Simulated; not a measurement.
**Run report: Ge₂H₅OF, molecular dynamics (part 3 of 3)**

The same run, continued: Ge₂H₅OF; RKS PBE0-D4/def2-SVP. It belongs to a series of runs on one base structure; here: dynamics from the last frame of an earlier run.

Geometry of the input (Å):
```
Ge 0.1908  0.1113  0.0434
Ge 0.0628  -0.1728  2.3473
H  -1.3947  -0.8203  2.6217
H  1.0325  -1.0889  3.0972
H  -0.1160  1.1728  3.0542
H  1.6329  0.2066  -0.5720
O  -0.7615  1.5014  -0.4638
H  -1.6664  1.2021  -0.6210
F  -0.4439  -1.2710  -0.8012
```

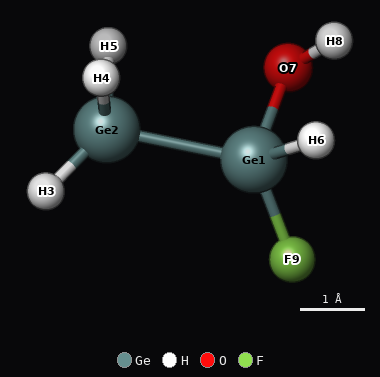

Fig. 1: The geometry at step 79 of the log (ball-and-stick view, seen at a tilt; atoms are numbered from 1 in the order of the input).

## Trajectory as extended XYZ, continued
```
9
Properties=species:S:1:pos:R:3:forces:R:3 step=57 time_fs=28.5 energy=-117843.86315 temperature=1966.7
Ge    0.2262    0.0848    0.1332    0.3564  -0.0925  -1.4498
Ge   -0.0456   -0.1495    2.3295    2.3350  -1.4823   3.4069
H     0.0527   -1.7265    2.7071   -0.8526   1.1783   0.1670
H     1.8056   -0.1945    2.3932   -2.2817   0.6595   0.3081
H    -0.7734    1.0326    3.2411    0.7957  -1.4509  -0.9526
H     1.6820    0.6351   -0.1281   -0.1468  -0.8214  -0.3098
O    -0.5626    1.6610   -0.1324    3.6141   0.2972  -2.6597
H     0.3885    1.8140   -0.6340   -3.8565   1.2554   1.2607
F    -0.1591   -1.2257   -0.9701    0.0364   0.4568   0.2293
9
Properties=species:S:1:pos:R:3:forces:R:3 step=60 time_fs=30.0 energy=-117843.58439 temperature=1612.7
Ge    0.2364    0.0875    0.1280   -0.0999  -1.2040  -0.6941
Ge   -0.0519   -0.1523    2.3420    2.8817  -2.2938   2.8926
H     0.1270   -1.7923    2.7553   -0.9794   1.8554  -0.0530
H     1.8112   -0.1339    2.4456   -2.3494   0.5711   0.1903
H    -0.7801    1.0168    3.1723    0.5250  -1.1065  -0.5431
H     1.6586    0.6659   -0.1666    0.1732  -0.7968  -0.3001
O    -0.5495    1.6627   -0.1144    2.8682  -0.1611  -2.1561
H     0.4088    1.6965   -0.5619   -3.0787   2.6507   0.4242
F    -0.1498   -1.2195   -0.9807    0.0593   0.4850   0.2392
9
Properties=species:S:1:pos:R:3:forces:R:3 step=62 time_fs=31.0 energy=-117843.50134 temperature=1713.9
Ge    0.2422    0.0892    0.1250   -0.2493  -2.0741  -0.2119
Ge   -0.0553   -0.1557    2.3501    3.2915  -2.7568   2.3866
H     0.1683   -1.8135    2.7842   -1.0744   2.0255  -0.1375
H     1.7857   -0.0959    2.4850   -2.3102   0.5291   0.1184
H    -0.7828    0.9993    3.1077    0.2098  -0.6825  -0.1393
H     1.6475    0.6849   -0.1960    0.2632  -0.7946  -0.2698
O    -0.5379    1.6649   -0.1051    1.2621  -0.3801  -1.3508
H     0.3837    1.6360   -0.5072   -1.4459   3.6498  -0.6295
F    -0.1431   -1.2128   -0.9899    0.0531   0.4837   0.2339
9
Properties=species:S:1:pos:R:3:forces:R:3 step=64 time_fs=32.0 energy=-117843.39962 temperature=1605.0
Ge    0.2470    0.0906    0.1214   -0.2046  -2.8388   0.1717
Ge   -0.0576   -0.1600    2.3583    3.7083  -3.1711   1.8269
H     0.2044   -1.8107    2.8154   -1.1629   2.0337  -0.1929
H     1.7335   -0.0467    2.5240   -2.1759   0.4725   0.0520
H    -0.7795    0.9824    3.0386   -0.2263  -0.1232   0.3068
H     1.6460    0.7000   -0.2231    0.1806  -0.8046  -0.2148
O    -0.5277    1.6682   -0.0965   -1.6903  -0.3854  -0.0443
H     0.3417    1.6024   -0.4472    1.5437   4.3640  -2.1052
F    -0.1365   -1.2051   -0.9988    0.0273   0.4530   0.1998
9
Properties=species:S:1:pos:R:3:forces:R:3 step=66 time_fs=33.0 energy=-117843.37407 temperature=1513.5
Ge    0.2517    0.0912    0.1183   -0.1058  -2.9662   0.3409
Ge   -0.0592   -0.1648    2.3662    4.0034  -3.5396   1.3221
H     0.2351   -1.7863    2.8500   -1.2472   1.9168  -0.2317
H     1.6589    0.0057    2.5698   -1.8663   0.4260  -0.0232
H    -0.7717    0.9683    2.9742   -0.7388   0.5053   0.7183
H     1.6474    0.7064   -0.2460    0.0883  -0.7921  -0.1624
O    -0.5215    1.6742   -0.0854   -4.6495  -0.3605   1.1680
H     0.3095    1.6093   -0.4074    4.5360   4.4281  -3.2569
F    -0.1295   -1.1979   -1.0043   -0.0200   0.3822   0.1248
9
Properties=species:S:1:pos:R:3:forces:R:3 step=68 time_fs=34.0 energy=-117843.76074 temperature=1903.4
Ge    0.2547    0.0899    0.1167    0.0298  -2.3972   0.2511
Ge   -0.0609   -0.1699    2.3738    3.8863  -3.8205   0.8530
H     0.2505   -1.7476    2.8811   -1.2942   1.6573  -0.2267
H     1.5566    0.0590    2.6174   -1.1511   0.4266  -0.0494
H    -0.7604    0.9597    2.9164   -1.2839   1.1326   1.0420
H     1.6504    0.7030   -0.2783    0.0130  -0.8015  -0.0706
O    -0.5187    1.6794   -0.0725   -4.0835  -0.6210   0.9839
H     0.3208    1.6546   -0.3954    3.9739   4.1522  -2.8080
F    -0.1226   -1.1919   -1.0074   -0.0904   0.2716   0.0247
9
Properties=species:S:1:pos:R:3:forces:R:3 step=70 time_fs=35.0 energy=-117844.36729 temperature=2407.5
Ge    0.2571    0.0885    0.1158    0.2424  -1.3993   0.0484
Ge   -0.0626   -0.1752    2.3815    2.9139  -3.6508   0.4459
H     0.2554   -1.6936    2.9078   -1.2938   1.1833  -0.1466
H     1.4362    0.1120    2.6623    0.1416   0.5735   0.0572
H    -0.7626    0.9612    2.8745   -1.6049   1.3643   1.1094
H     1.6579    0.6869   -0.3115   -0.0445  -0.8118   0.0368
O    -0.5176    1.6832   -0.0614   -0.6844  -0.6161  -0.3127
H     0.3667    1.7417   -0.4112    0.5100   3.2252  -1.1444
F    -0.1165   -1.1860   -1.0081   -0.1803   0.1317  -0.0941
9
Properties=species:S:1:pos:R:3:forces:R:3 step=72 time_fs=36.0 energy=-117844.66035 temperature=2454.6
Ge    0.2601    0.0871    0.1140    0.5558  -0.4089  -0.1526
Ge   -0.0647   -0.1806    2.3887    1.0674  -3.0157   0.0226
H     0.2526   -1.6348    2.9354   -1.2410   0.5470   0.0022
H     1.3182    0.1641    2.7036    1.9111   0.9516   0.3558
H    -0.7825    0.9778    2.8419   -1.5899   1.0568   0.9242
H     1.6607    0.6629   -0.3584   -0.0758  -0.8020   0.1663
O    -0.5161    1.6859   -0.0508    2.0363   0.0408  -1.4473
H     0.4075    1.8628   -0.4431   -2.3611   1.6675   0.3471
F    -0.1106   -1.1802   -1.0086   -0.3027  -0.0371  -0.2182
9
Properties=species:S:1:pos:R:3:forces:R:3 step=74 time_fs=37.0 energy=-117844.62427 temperature=2456.5
Ge    0.2639    0.0867    0.1121    0.9451   0.3505  -0.3239
Ge   -0.0674   -0.1867    2.3954   -1.0046  -1.7988  -0.4611
H     0.2358   -1.5742    2.9579   -1.1186  -0.3052   0.2726
H     1.2227    0.2181    2.7515    3.4590   1.4568   0.7581
H    -0.8221    1.0162    2.8049   -1.2198   0.2474   0.5732
H     1.6598    0.6423   -0.4163   -0.1371  -0.7973   0.3242
O    -0.5133    1.6889   -0.0411    3.3592   0.9441  -2.0918
H     0.4260    1.9952   -0.4698   -3.8414   0.1177   1.2770
F    -0.1047   -1.1735   -1.0095   -0.4416  -0.2152  -0.3283
9
Properties=species:S:1:pos:R:3:forces:R:3 step=77 time_fs=38.5 energy=-117844.56376 temperature=2299.6
Ge    0.2701    0.0855    0.1099    1.4638   1.2115  -0.4616
Ge   -0.0719   -0.1972    2.4058   -2.3054   0.6466  -1.1330
H     0.1944   -1.4945    2.9941   -0.8237  -1.7556   0.8580
H     1.1333    0.3284    2.8383    3.7638   1.7365   0.9813
H    -0.8887    1.0854    2.7435   -0.6057  -0.9426   0.1881
H     1.6553    0.6034   -0.5016   -0.2217  -0.7298   0.5556
O    -0.5065    1.6959   -0.0309    3.5290   1.8678  -2.2460
H     0.3863    2.1767   -0.4836   -4.1230  -1.5215   1.7503
F    -0.0964   -1.1628   -1.0106   -0.6770  -0.5129  -0.4928
9
Properties=species:S:1:pos:R:3:forces:R:3 step=79 time_fs=39.5 energy=-117844.81491 temperature=2411.6
Ge    0.2750    0.0849    0.1086    1.6715   1.6386  -0.4969
Ge   -0.0752   -0.2042    2.4128   -1.4360   2.5682  -0.9587
H     0.1559   -1.4606    3.0351   -0.6465  -2.3405   1.1558
H     1.1306    0.4178    2.9012    2.2480   1.0737   0.4957
H    -0.9439    1.1238    2.7134   -0.1831  -1.5533   0.0358
H     1.6525    0.5637   -0.5560   -0.2554  -0.6162   0.6986
O    -0.5031    1.7015   -0.0251    2.9838   1.9418  -2.0010
H     0.3173    2.2617   -0.4767   -3.5421  -2.0081   1.6593
F    -0.0932   -1.1560   -1.0109   -0.8401  -0.7043  -0.5886
9
Properties=species:S:1:pos:R:3:forces:R:3 step=81 time_fs=40.5 energy=-117845.11775 temperature=2431.1
Ge    0.2801    0.0844    0.1065    1.7896   2.0480  -0.4632
Ge   -0.0797   -0.2115    2.4196   -0.2434   3.8909  -0.4035
H     0.1209   -1.4481    3.0907   -0.5516  -2.2531   1.1567
H     1.1548    0.5198    2.9656    0.5833   0.1145  -0.1575
H    -1.0035    1.1442    2.6895    0.1589  -1.9291  -0.0378
H     1.6504    0.5183   -0.6041   -0.2659  -0.4731   0.8230
O    -0.5002    1.7090   -0.0213    1.8406   1.2687  -1.3236
H     0.2259    2.3160   -0.4503   -2.2997  -1.7556   1.1099
F    -0.0911   -1.1486   -1.0107   -1.0117  -0.9111  -0.7040
9
Properties=species:S:1:pos:R:3:forces:R:3 step=83 time_fs=41.5 energy=-117845.24055 temperature=2312.0
Ge    0.2858    0.0834    0.1038    1.8223   2.3919  -0.4135
Ge   -0.0840   -0.2179    2.4257    0.4645   4.1692   0.2971
H     0.0817   -1.4625    3.1542   -0.5365  -1.5030   0.7622
H     1.1834    0.6122    3.0166   -0.4650  -0.6211  -0.5880
H    -1.0705    1.1464    2.6668    0.4627  -2.1403  -0.0620
H     1.6495    0.4584   -0.6478   -0.2428  -0.2814   0.9327
O    -0.4997    1.7160   -0.0192   -0.2204  -0.7418   0.0414
H     0.1221    2.3479   -0.4007   -0.0880  -0.1686  -0.1549
F    -0.0899   -1.1421   -1.0111   -1.1969  -1.1048  -0.8149
9
Properties=species:S:1:pos:R:3:forces:R:3 step=85 time_fs=42.5 energy=-117845.03984 temperature=2123.0
Ge    0.2917    0.0818    0.1015    1.7857   2.6925  -0.2864
Ge   -0.0874   -0.2224    2.4317    0.7228   3.8637   1.0135
H     0.0254   -1.4984    3.2158   -0.5045  -0.5160   0.1708
H     1.2032    0.6943    3.0632   -1.0487  -1.1268  -0.8291
H    -1.1411    1.1374    2.6441    0.7306  -2.2461  -0.0634
H     1.6440    0.3960   -0.6741   -0.0947  -0.0796   0.9636
O    -0.4988    1.7193   -0.0167   -2.3887  -3.6573   1.5351
H     0.0200    2.3838   -0.3520    2.1877   2.3734  -1.5619
F    -0.0860   -1.1367   -1.0111   -1.3902  -1.3039  -0.9422
9
Properties=species:S:1:pos:R:3:forces:R:3 step=87 time_fs=43.5 energy=-117844.86053 temperature=1902.9
Ge    0.2982    0.0802    0.0993    1.7118   2.9493  -0.1174
Ge   -0.0915   -0.2256    2.4381    0.7472   3.2790   1.6121
H    -0.0323   -1.5483    3.2687   -0.4143   0.3984  -0.4080
H     1.2139    0.7581    3.1076   -1.3396  -1.4330  -0.9584
H    -1.2004    1.1084    2.6314    0.8915  -2.2147  -0.0591
H     1.6347    0.3369   -0.6959    0.1169   0.1051   0.9563
O    -0.4984    1.7201   -0.0109   -2.2550  -4.1982   1.6004
H    -0.0557    2.4458   -0.3218    2.1241   2.6216  -1.5519
F    -0.0832   -1.1316   -1.0108   -1.5825  -1.5074  -1.0740
9
Properties=species:S:1:pos:R:3:forces:R:3 step=89 time_fs=44.5 energy=-117844.77480 temperature=1953.1
Ge    0.3042    0.0787    0.0971    1.7928   3.1861   0.0611
Ge   -0.0967   -0.2269    2.4451    0.7497   2.6653   1.9943
H    -0.0864   -1.5953    3.3180   -0.2837   1.0699  -0.8502
H     1.2198    0.8141    3.1496   -1.5046  -1.6322  -1.0416
H    -1.2401    1.0485    2.6138    0.9028  -2.0192  -0.0148
H     1.6368    0.2779   -0.7153    0.1990   0.2611   0.9980
O    -0.4982    1.7209   -0.0042   -0.6047  -1.5846   0.4614
H    -0.0976    2.5383   -0.2994    0.5294  -0.2098  -0.3642
F    -0.0803   -1.1260   -1.0094   -1.7809  -1.7365  -1.2441
9
Properties=species:S:1:pos:R:3:forces:R:3 step=91 time_fs=45.5 energy=-117844.57572 temperature=1928.4
Ge    0.3097    0.0785    0.0952    1.9413   3.3080   0.2206
Ge   -0.1022   -0.2280    2.4519    0.7969   2.0214   2.1748
H    -0.1467   -1.6324    3.3631   -0.1234   1.4994  -1.1617
H     1.2128    0.8546    3.1880   -1.5889  -1.7432  -1.0925
H    -1.2687    0.9598    2.5807    0.7432  -1.6331   0.0824
H     1.6495    0.2194   -0.7234    0.1907   0.4028   1.0469
O    -0.4979    1.7227    0.0027    0.3565   0.6728  -0.2599
H    -0.1340    2.6303   -0.2732   -0.3706  -2.6329   0.3748
F    -0.0796   -1.1203   -1.0084   -1.9458  -1.8951  -1.3853
9
Properties=species:S:1:pos:R:3:forces:R:3 step=94 time_fs=47.0 energy=-117844.33699 temperature=1895.2
Ge    0.3177    0.0817    0.0918    1.9561   3.1829   0.4765
Ge   -0.1098   -0.2291    2.4624    1.1400   0.9500   2.1057
H    -0.2555   -1.6571    3.4096    0.1763   1.7459  -1.3965
H     1.1735    0.8721    3.2167   -1.6158  -1.7694  -1.0762
H    -1.3022    0.7937    2.5205    0.0819  -0.6830   0.2418
H     1.6517    0.1294   -0.7337    0.3548   0.6477   1.0269
O    -0.4930    1.7260    0.0151    0.6666   2.2486  -0.5564
H    -0.1928    2.7268   -0.2313   -0.5973  -4.3289   0.6594
F    -0.0838   -1.1128   -1.0090   -2.1626  -1.9939  -1.4813
9
Properties=species:S:1:pos:R:3:forces:R:3 step=96 time_fs=48.0 energy=-117844.34968 temperature=1854.1
Ge    0.3231    0.0843    0.0897    1.7844   3.1055   0.7732
Ge   -0.1135   -0.2312    2.4684    1.3351   0.3876   1.9555
H    -0.3232   -1.6522    3.4255    0.3776   1.7152  -1.4368
H     1.1253    0.8596    3.2167   -1.5662  -1.6999  -1.0071
H    -1.3390    0.6799    2.4803   -0.3894  -0.1011   0.2902
H     1.6457    0.0719   -0.7264    0.6072   0.8013   0.9133
O    -0.4894    1.7287    0.0219    0.5328   2.3568  -0.4889
H    -0.2451    2.7561   -0.1950   -0.3763  -4.5143   0.5612
F    -0.0900   -1.1059   -1.0091   -2.3052  -2.0511  -1.5606
9
Properties=species:S:1:pos:R:3:forces:R:3 step=98 time_fs=49.0 energy=-117844.56428 temperature=2101.0
Ge    0.3291    0.0872    0.0869    1.6031   3.0314   1.0266
Ge   -0.1170   -0.2346    2.4744    1.2598   0.0121   1.7290
H    -0.3814   -1.6368    3.4305    0.5627   1.5974  -1.4192
H     1.0570    0.8309    3.2087   -1.3986  -1.5227  -0.8730
H    -1.3864    0.5723    2.4492   -0.6713   0.2600   0.2753
H     1.6477    0.0243   -0.7179    0.7464   0.9118   0.8277
O    -0.4853    1.7327    0.0276    0.2617   1.5467  -0.2656
H    -0.3092    2.7501   -0.1461    0.0239  -3.8146   0.2798
F    -0.0969   -1.1014   -1.0089   -2.3876  -2.0220  -1.5806
9
Properties=species:S:1:pos:R:3:forces:R:3 step=100 time_fs=50.0 energy=-117844.91555 temperature=2491.5
Ge    0.3355    0.0907    0.0839    1.2949   2.9110   1.2576
Ge   -0.1200   -0.2383    2.4811    0.7054  -0.2817   1.2489
H    -0.4244   -1.5996    3.4290    0.6991   1.3019  -1.3117
H     0.9720    0.7810    3.1898   -0.9587  -1.0555  -0.5614
H    -1.4419    0.4692    2.4220   -0.6871   0.4247   0.2335
H     1.6601   -0.0091   -0.6911    0.8238   0.9695   0.7017
O    -0.4805    1.7393    0.0326   -0.0577  -1.1750   0.1218
H    -0.3808    2.7031   -0.0961    0.5280  -1.2547  -0.1870
F    -0.1043   -1.1005   -1.0090   -2.3478  -1.8401  -1.5033
```

## Results in brief

```json
{"quantity": "outcome", "value": "finished"}
{"quantity": "mean temperature over the second half", "value": "2090 K"}
{"quantity": "trajectory", "value": "100 steps, 50 fs"}
{"quantity": "ensemble", "value": "nvt_langevin"}
{"quantity": "temperature in the input", "value": "3000.0 K"}
{"quantity": "time step", "value": "0.5 fs"}
{"quantity": "potential energy (last step)", "value": "−117844.9156 eV"}
{"quantity": "mean-field energy (last step)", "value": "−117844.7695 eV"}
{"quantity": "largest force (length of the vector) (last step)", "value": "3.425 eV/Å"}
{"quantity": "wall time", "value": "5.5 min (CPU time 11 min)"}
{"quantity": "peak memory", "value": "0.31 GiB"}
```

## Remarks

So short a trajectory is not equilibrated. The logged temperature at the start can lie below the typed one, since it is counted over all degrees of freedom. The mean temperature stays far from the 3000 K of the thermostat over the second half: the run isn't equilibrated.

Hardware: 2 threads of Arm Neoverse V2. The host was shared, and the program was a development build.
